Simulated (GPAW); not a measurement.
# The basis that the transmission of a Pt chain with a Li atom on top of one atom needs

How well does a Pt chain with a Li atom on top of one atom conduct at low bias, and how far do basis and functional move the answer?

Main program and level: GPAW 26.7.0; GPAW LCAO, PAW setups; Landauer transmission from Green's functions with principal layers (ASE), zero bias.

**1. The starting structure**

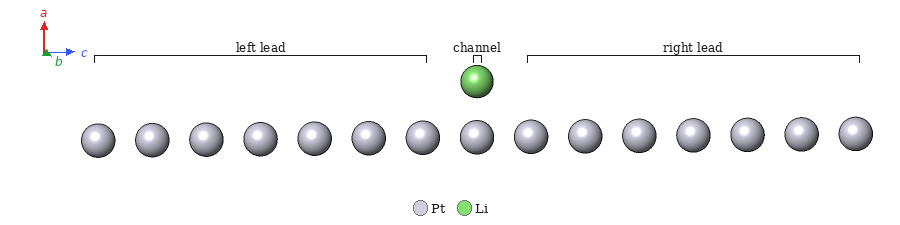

Start, viewed from the side, with the c axis across the page; platinum light grey, lithium green.

The cell holds 16 atoms: 15 Pt and 1 Li. Cell: a = 9.000 Å, b = 9.000 Å, c = 36.000 Å, α = 90.0°, β = 90.0°, γ = 90.0°. Regions: left lead, 7 atoms (7 Pt); channel, 2 atoms (1 Pt and 1 Li); right lead, 7 atoms (7 Pt). Vacuum lies along a and b. The structure is stacked along c, and the current runs across the ab planes.

**2. GPAW, dzp**

Localised orbitals split the wire into layers that couple to their neighbours alone, which is what the Green's function method needs; double zeta with polarisation is the usual level for numbers.

run.py reads:

```python
import json
import numpy as np
from ase import Atoms
from ase.transport.calculators import TransportCalculator
from gpaw import GPAW, FermiDirac
from gpaw.lcao.tools import get_lcao_hamiltonian
from scipy.linalg import eigh

# The junction with lead layers at both ends, along the third cell vector
device = Atoms(
    ['Pt', 'Pt', 'Pt', 'Pt', 'Pt', 'Pt', 'Pt', 'Pt', 'Li', 'Pt', 'Pt', 'Pt', 'Pt', 'Pt', 'Pt', 'Pt'],
    positions=[
        [4.50000, 4.50000, 1.20000],
        [4.50000, 4.50000, 3.60000],
        [4.50000, 4.50000, 6.00000],
        [4.50000, 4.50000, 8.40000],
        [4.50000, 4.50000, 10.80000],
        [4.50000, 4.50000, 13.20000],
        [4.50000, 4.50000, 15.60000],
        [4.50000, 4.50000, 18.00000],
        [6.95800, 4.50000, 18.00000],
        [4.50000, 4.50000, 20.40000],
        [4.50000, 4.50000, 22.80000],
        [4.50000, 4.50000, 25.20000],
        [4.50000, 4.50000, 27.60000],
        [4.50000, 4.50000, 30.00000],
        [4.50000, 4.50000, 32.40000],
        [4.50000, 4.50000, 34.80000]],
    cell=[[9.0, 0.0, 0.0], [0.0, 9.0, 0.0], [0.0, 0.0, 36.0]],
    pbc=True)

# One principal layer of the lead: the first 5 atoms of the device
lead = Atoms(
    ['Pt', 'Pt', 'Pt', 'Pt', 'Pt'],
    positions=[
        [4.50000, 4.50000, 1.20000],
        [4.50000, 4.50000, 3.60000],
        [4.50000, 4.50000, 6.00000],
        [4.50000, 4.50000, 8.40000],
        [4.50000, 4.50000, 10.80000]],
    cell=[[9.0, 0.0, 0.0], [0.0, 9.0, 0.0], [0.0, 0.0, 12.0]],
    pbc=True)

settings = dict(mode='lcao', basis='dzp', xc='PBE', h=0.2,
                occupations=FermiDirac(0.1), maxiter=250,
                mixer=dict(beta=0.1, nmaxold=8, weight=100.0),
                convergence=dict(density=0.0001))
energies = np.arange(-3, 3 + 1e-9, 0.075)
eta = 0.0001
n1, n2 = 1, 1
# k and -k transmit alike, so half of the mesh across the current serves
mesh = [(i, j) for i in range(n1) for j in range(n2) if (i, j) <= (-i % n1, -j % n2)]
weights = np.array([1 if (i, j) == (-i % n1, -j % n2) else 2 for i, j in mesh]) / (n1 * n2)

# [... helper functions left out ...]
fermi_lead = ground_state(lead, (1, 1, 10), 'lead.txt')
fermi_device = ground_state(device, (1, 1, 2), 'device.txt')
# [... loop over the mesh left out, but for ...]
        # Shift the lead onto the potential of the device's first layer
        shift = ((H[:, 0, 0] - H0[:, 0, 0]) / S0[0, 0]).real.mean()
# [...]
kT = 8.617333e-5 * 77
bias = [0.1, 0.2, 0.5, 1.0, 1.5, 2.0]
# [... integrals and printing left out ...]
```

Run with:

```console
> OMP_NUM_THREADS=1 OPENBLAS_NUM_THREADS=1 python run.py
```

The program printed:

```text
basis functions: device 410, principal layer 135
Fermi level: lead -4.5367 eV, device -4.2195 eV; lead shifted by 0.0029 eV
largest coupling past the next layer 8.09e-06 eV, largest misfit of the first layer 0.110 eV
  E-E_F (eV)   T (one spin)  [channel counts left out]
    -3.000    2.9524e+00
    -2.925    2.9572e+00
    -2.850    2.9620e+00
    -2.775    2.9668e+00
    -2.700    2.9715e+00
    -2.625    2.9760e+00
    -2.550    2.9804e+00
    -2.475    2.9847e+00
    -2.400    2.9889e+00
    -2.325    2.9921e+00
    -2.250    2.9846e+00
    -2.175    2.6365e+00
    -2.100    2.7582e+00
    -2.025    2.9182e+00
    -1.950    2.9500e+00
    -1.875    2.9632e+00
[...]
2.475    9.9882e-01
     2.550    8.7108e-01
     2.625    9.7063e-01
     2.700    9.7712e-01
     2.775    9.7827e-01
     2.850    9.7785e-01
     2.925    9.7659e-01
     3.000    9.7471e-01
conductance at 77 K: 3.8166 G0 a cell; thermopower 0.3497 uV/K
current from the zero-bias T(E) at 0.1 V: 29.546 uA
current from the zero-bias T(E) at 0.2 V: 58.994 uA
current from the zero-bias T(E) at 0.5 V: 145.2 uA
current from the zero-bias T(E) at 1.0 V: 291.78 uA
current from the zero-bias T(E) at 1.5 V: 441.04 uA
current from the zero-bias T(E) at 2.0 V: 558.61 uA
```

Run time: 2.3 min. Hardware: 1 thread of Intel Xeon Platinum 8488C (Sapphire Rapids), shared host; peak memory 1.4 GiB.

This step gave:

| Property | Result |
| --- | --- |
| conductance | 3.817 G₀ |
| largest coupling past the next principal layer | 8.09e-6 eV |
| largest misfit of the first principal layer | 0.1100 eV |
| shift that aligns the lead | 0.002930 eV |
| basis functions of the junction | 410 |
| basis functions of a principal layer | 135 |
| transmission at the Fermi level (one spin) | 3.818 |

One spin. The transmission, zone mean by energy, zero at the Fermi level:

```csv
energy (eV),"transmission, zone mean"
-3.000,2.95
-2.475,2.98
-2.025,2.92
-1.500,3.09
-0.975,4.98
-0.750,5.13
-0.525,5.03
0.000,3.82
0.525,2.99
0.975,0.998
1.500,0.997
2.025,0.996
2.475,0.999
3.000,0.975
```

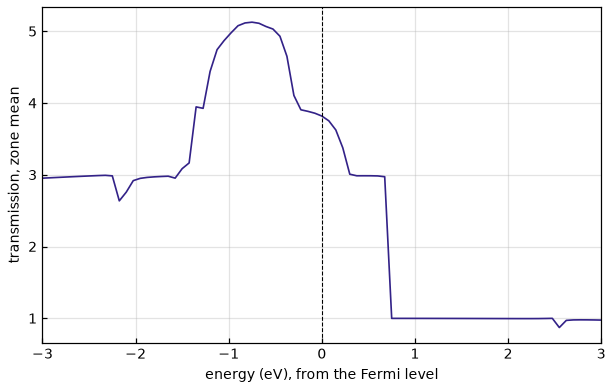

Transmission, zone mean against energy.

Not self-consistent under bias; the bias window is split evenly. Current through one cell, from the zero-bias transmission against bias:

```csv
bias (V),"current through one cell, from the zero-bias transmission (mA)"
0.100,0.0295
0.200,0.0590
0.500,0.145
1.000,0.292
1.500,0.441
2.000,0.559
```

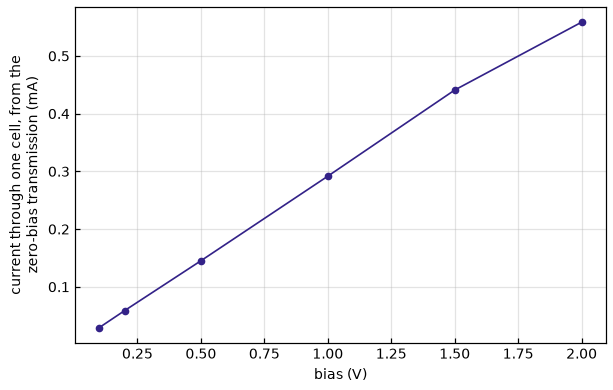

Current through one cell, from the zero-bias transmission, plotted against bias.

Transmission of the three most open eigenchannels against energy, zero at the Fermi level:

```csv
energy (eV),channel 1,channel 2,channel 3
-3.000,0.999,0.992,0.961
-2.475,0.999,0.995,0.991
-2.025,0.999,0.996,0.923
-1.500,0.998,0.998,0.977
-0.975,0.998,0.998,0.981
-0.525,0.998,0.998,0.987
0.000,0.998,0.997,0.991
0.525,0.998,0.997,0.991
0.975,0.998,1.4e-6,4.6e-12
1.500,0.997,1.5e-6,0
2.025,0.996,1.6e-6,0
2.475,0.999,1.7e-6,0
3.000,0.975,1.8e-6,0
```

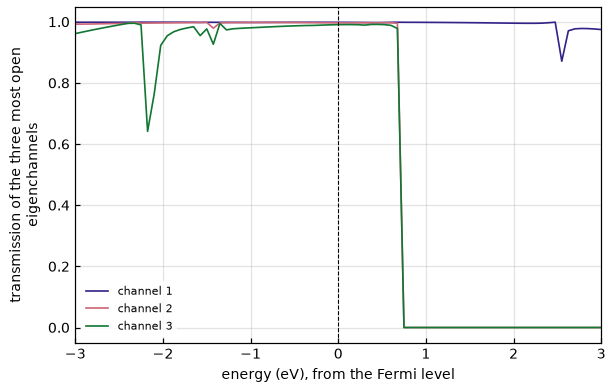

Transmission of the three most open eigenchannels, plotted against energy.

Couplings past the next layer reach 8.1e-6 eV, small enough to drop; the matrix elements of the cell's first layer differ from the bulk lead's by up to 0.11 eV. That layer keeps its own values in the calculation, and only beyond it is the lead taken as perfect. The Fermi levels of lead and junction count from different zeros of potential, one for each periodic cell; with both set to zero, the small remaining shift is what aligns them. Without spin-orbit coupling, which is large for these atoms, channel counts and T are those of the scalar-relativistic bands. By hand: G = 3.817 × 77.48 μS = 296 μS, a resistance of 3.38 kΩ; at 0.1 V a linear junction would pass 29.6 μA, and the integral over the bias window gives 29.5 μA.

**3. GPAW, szp: basis = "szp(dzp)"**

One radial function a shell plus polarisation makes the matrices smaller; the question is what that costs.

Edit run.py of step 2 so:

```diff
@@ -43,3 +43,3 @@
 
-settings = dict(mode='lcao', basis='dzp', xc='PBE', h=0.2,
+settings = dict(mode='lcao', basis='szp(dzp)', xc='PBE', h=0.2,
                 occupations=FermiDirac(0.1), maxiter=250,
```

The program printed:

```text
basis functions: device 229, principal layer 75
Fermi level: lead -4.6629 eV, device -4.3031 eV; lead shifted by -0.0062 eV
largest coupling past the next layer 8.13e-06 eV, largest misfit of the first layer 0.132 eV
  E-E_F (eV)   T (one spin)  [channel counts left out]
    -3.000    2.9519e+00
    -2.925    2.9556e+00
    -2.850    2.9603e+00
    -2.775    2.9657e+00
    -2.700    2.9712e+00
    -2.625    2.9762e+00
    -2.550    2.9805e+00
    -2.475    2.9843e+00
    -2.400    2.9879e+00
    -2.325    2.9912e+00
    -2.250    2.9915e+00
    -2.175    2.9458e+00
    -2.100    2.1427e+00
    -2.025    2.8663e+00
    -1.950    2.9352e+00
    -1.875    2.9568e+00
[...]
2.475    9.9838e-01
     2.550    5.2203e-01
     2.625    9.6252e-01
     2.700    9.7496e-01
     2.775    9.7700e-01
     2.850    9.7679e-01
     2.925    9.7556e-01
     3.000    9.7361e-01
conductance at 77 K: 3.8248 G0 a cell; thermopower 0.3718 uV/K
current from the zero-bias T(E) at 0.1 V: 29.602 uA
current from the zero-bias T(E) at 0.2 V: 59.079 uA
current from the zero-bias T(E) at 0.5 V: 145.17 uA
current from the zero-bias T(E) at 1.0 V: 293.27 uA
current from the zero-bias T(E) at 1.5 V: 432.41 uA
current from the zero-bias T(E) at 2.0 V: 549.69 uA
```

Wall time 95 s (1 thread); peak memory 1.4 GiB.

Numbers from this step:

```yaml
conductance: 3.825 G₀
largest_coupling_past_the_next_principal_layer: 8.13e-6 eV
largest_misfit_of_the_first_principal_layer: 0.1320 eV
shift_that_aligns_the_lead: -0.006223 eV
basis_functions_of_the_junction: 229
basis_functions_of_a_principal_layer: 75
transmission_at_the_fermi_level_one_spin: 3.827
```

One spin. Transmission, zone mean against energy, zero at the Fermi level:

```csv
energy (eV),"transmission, zone mean"
-3.0000,2.95
-2.7750,2.97
-2.4750,2.98
-2.2500,2.99
-2.0250,2.87
-1.7250,2.97
-1.5000,2.98
-1.2750,3.93
-0.9750,4.95
-0.7500,5.14
-0.5250,5.13
-0.2250,3.91
0.0000,3.83
0.2250,3.35
0.5250,2.98
0.7500,0.998
0.9750,0.998
1.2750,0.998
1.5000,0.997
1.7250,0.996
2.0250,0.995
2.2500,0.995
2.4750,0.998
2.7750,0.977
3.0000,0.974
```

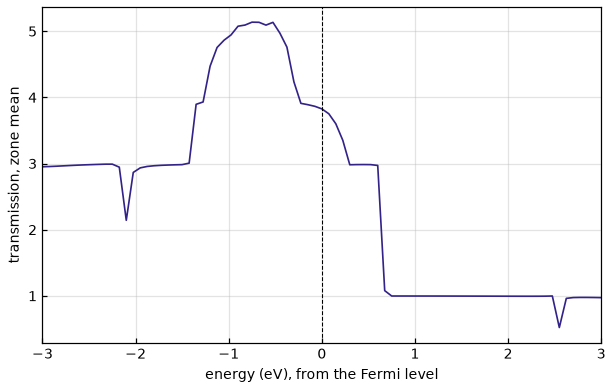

Transmission, zone mean against energy.

Not self-consistent under bias; the bias window is split evenly. The current through one cell, from the zero-bias transmission by bias:

```csv
bias (V),"current through one cell, from the zero-bias transmission (mA)"
0.100,0.0296
0.200,0.0591
0.500,0.145
1.000,0.293
1.500,0.432
2.000,0.550
```

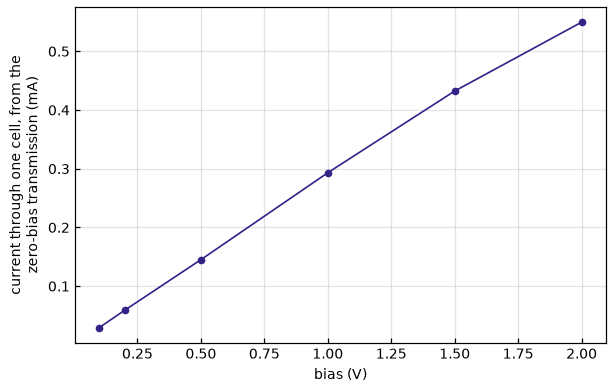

Current through one cell, from the zero-bias transmission against bias.

Transmission of the three most open eigenchannels against energy, zero at the Fermi level:

```csv
energy (eV),channel 1,channel 2,channel 3
-3.0000,0.998,0.993,0.961
-2.7750,0.998,0.993,0.974
-2.4750,0.999,0.995,0.991
-2.2500,0.999,0.997,0.995
-2.0250,0.999,0.996,0.871
-1.7250,0.999,0.997,0.978
-1.5000,0.998,0.998,0.988
-1.2750,0.998,0.997,0.970
-0.9750,0.998,0.998,0.981
-0.7500,0.999,0.998,0.985
-0.5250,0.999,0.998,0.987
-0.2250,0.999,0.997,0.989
0.0000,0.998,0.996,0.992
0.2250,0.997,0.996,0.991
0.5250,0.997,0.994,0.993
0.7500,0.998,5.4e-7,3.7e-9
0.9750,0.998,5.5e-7,1.1e-12
1.2750,0.998,5.6e-7,0
1.5000,0.997,5.7e-7,0
1.7250,0.996,5.9e-7,0
2.0250,0.995,6.0e-7,0
2.2500,0.995,6.1e-7,0
2.4750,0.998,6.3e-7,0
2.7750,0.977,6.5e-7,0
3.0000,0.974,6.6e-7,0
```

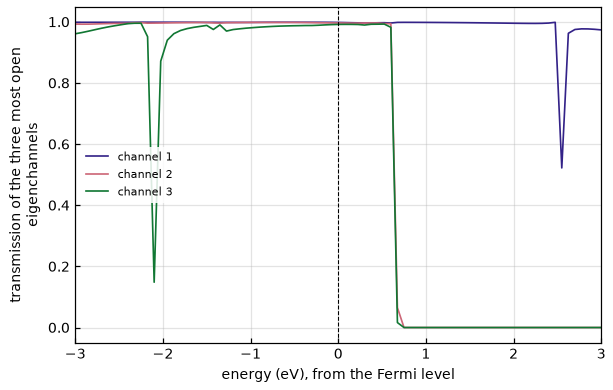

Transmission of the three most open eigenchannels, plotted against energy.

The conductance, 3.82 G₀, lies 0.2 % above that of the dzp run.

**4. Minimal basis**

One function for each valence shell of the setup, as for a first survey of a large system.

Edit run.py of step 3 so:

```diff
@@ -43,3 +43,3 @@
 
-settings = dict(mode='lcao', basis='szp(dzp)', xc='PBE', h=0.2,
+settings = dict(mode='lcao', basis='sz(dzp)', xc='PBE', h=0.2,
                 occupations=FermiDirac(0.1), maxiter=250,
```

The program printed:

```text
basis functions: device 181, principal layer 60
Fermi level: lead -4.6766 eV, device -4.2891 eV; lead shifted by -0.0065 eV
largest coupling past the next layer 8.11e-06 eV, largest misfit of the first layer 0.141 eV
  E-E_F (eV)   T (one spin)  [channel counts left out]
    -3.000    2.9643e+00
    -2.925    2.9683e+00
    -2.850    2.9728e+00
[...]
2.925    9.7483e-01
     3.000    9.7322e-01
conductance at 77 K: 3.8055 G0 a cell; thermopower 0.4573 uV/K
current from the zero-bias T(E) at 0.1 V: 29.446 uA
current from the zero-bias T(E) at 0.2 V: 58.742 uA
current from the zero-bias T(E) at 0.5 V: 144.02 uA
current from the zero-bias T(E) at 1.0 V: 294.22 uA
current from the zero-bias T(E) at 1.5 V: 435.29 uA
current from the zero-bias T(E) at 2.0 V: 556.38 uA
```

Elapsed: 98 s, on 1 thread; peak memory 1.3 GiB.

Numbers from this step:

```yaml
conductance: 3.806 G₀
largest_coupling_past_the_next_principal_layer: 8.11e-6 eV
largest_misfit_of_the_first_principal_layer: 0.1407 eV
shift_that_aligns_the_lead: -0.006457 eV
basis_functions_of_the_junction: 181
basis_functions_of_a_principal_layer: 60
transmission_at_the_fermi_level_one_spin: 3.808
```

One spin. The transmission, zone mean by energy, zero at the Fermi level:

```csv
energy (eV),"transmission, zone mean"
-3.000,2.96
-2.475,2.99
-2.025,2.94
-1.500,3.81
-0.975,5.17
-0.675,5.30
-0.525,5.26
0.000,3.81
0.525,2.97
0.975,0.998
1.500,0.997
2.025,0.996
2.475,0.935
3.000,0.973
```

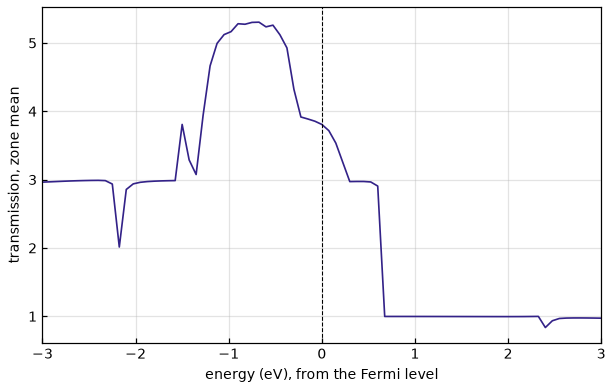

Transmission, zone mean, plotted against energy.

The conductance, 3.81 G₀, lies 0.3 % below that of the dzp run.

**5. LDA in the dzp basis: xc = "LDA"**

Back in the dzp basis, the functional changes from PBE to LDA, to set the spread between functionals beside that between bases.

Edit run.py of step 4 so:

```diff
@@ -43,3 +43,3 @@
 
-settings = dict(mode='lcao', basis='sz(dzp)', xc='PBE', h=0.2,
+settings = dict(mode='lcao', basis='dzp', xc='LDA', h=0.2,
                 occupations=FermiDirac(0.1), maxiter=250,
```

The program printed:

```text
basis functions: device 410, principal layer 135
Fermi level: lead -4.8574 eV, device -4.5391 eV; lead shifted by 0.0065 eV
largest coupling past the next layer 8.32e-06 eV, largest misfit of the first layer 0.115 eV
  E-E_F (eV)   T (one spin)  [channel counts left out]
    -3.000    2.9560e+00
    -2.925    2.9607e+00
    -2.850    2.9650e+00
[...]
2.925    9.7535e-01
     3.000    9.7410e-01
conductance at 77 K: 3.838 G0 a cell; thermopower 0.3087 uV/K
current from the zero-bias T(E) at 0.1 V: 29.716 uA
current from the zero-bias T(E) at 0.2 V: 59.35 uA
current from the zero-bias T(E) at 0.5 V: 146.48 uA
current from the zero-bias T(E) at 1.0 V: 297.01 uA
current from the zero-bias T(E) at 1.5 V: 446.98 uA
current from the zero-bias T(E) at 2.0 V: 564.41 uA
```

It took 2.4 min on 1 thread; peak memory 1.4 GiB.

This step gave:

```
conductance                                    : 3.838 G₀
largest coupling past the next principal layer : 8.32e-6 eV
largest misfit of the first principal layer    : 0.1154 eV
shift that aligns the lead                     : 0.006506 eV
basis functions of the junction                : 410
basis functions of a principal layer           : 135
transmission at the Fermi level (one spin)     : 3.839
```

One spin. Table of transmission, zone mean by energy, zero at the Fermi level:

```csv
energy (eV),"transmission, zone mean"
-3.0000,2.96
-2.7750,2.97
-2.4750,2.99
-2.2500,2.99
-2.0250,2.92
-1.7250,2.98
-1.5750,4.15
-1.5000,3.17
-1.2750,3.95
-0.9750,4.96
-0.7500,5.15
-0.5250,5.08
-0.2250,3.92
0.0000,3.84
0.2250,3.44
0.5250,2.99
0.7500,0.998
0.9750,0.998
1.2750,0.998
1.5000,0.997
1.7250,0.996
2.0250,0.995
2.2500,0.994
2.4750,0.995
2.7750,0.972
3.0000,0.974
```

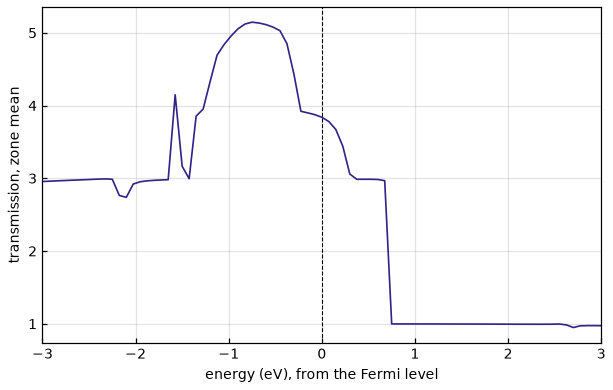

Transmission, zone mean, plotted against energy.

The conductance, 3.84 G₀, lies 0.6 % above that of the dzp run.

**6. Cost and result by level**

Times are for 1 thread of Intel Xeon Platinum 8488C (Sapphire Rapids), shared host. The runs compared:

```csv
no.,run,conductance (G₀),time,memory (GiB)
1,dzp,3.817,2.3 min,1.4
2,szp,3.825,95 s,1.4
3,sz,3.806,98 s,1.3
4,dzp LDA,3.838,2.4 min,1.4
```

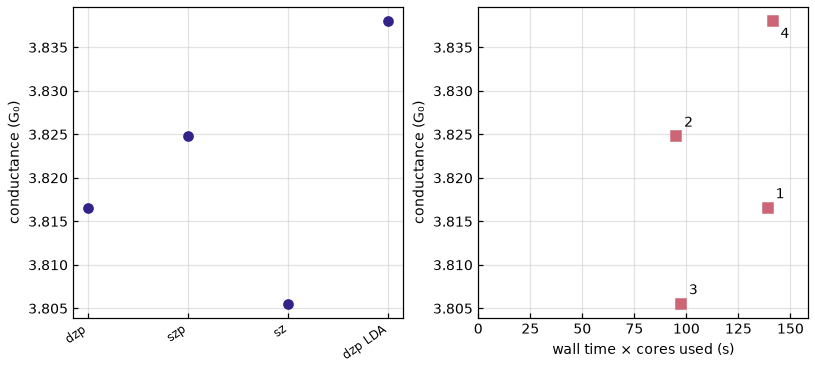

The series as plots; the last panel sets the first result against cost, with the runs numbered as in the table.

[end of part 1 of 2]

[Logs are printed without paths, hosts, clocks, repeated set-up lines and the standing remarks that a program may print on its own settings, such as how far it seeks lower states.]

[Hosts, paths, dates, database ids (printed as entryN), source tags and the programs' standing remarks are cut or masked in the printed files.]
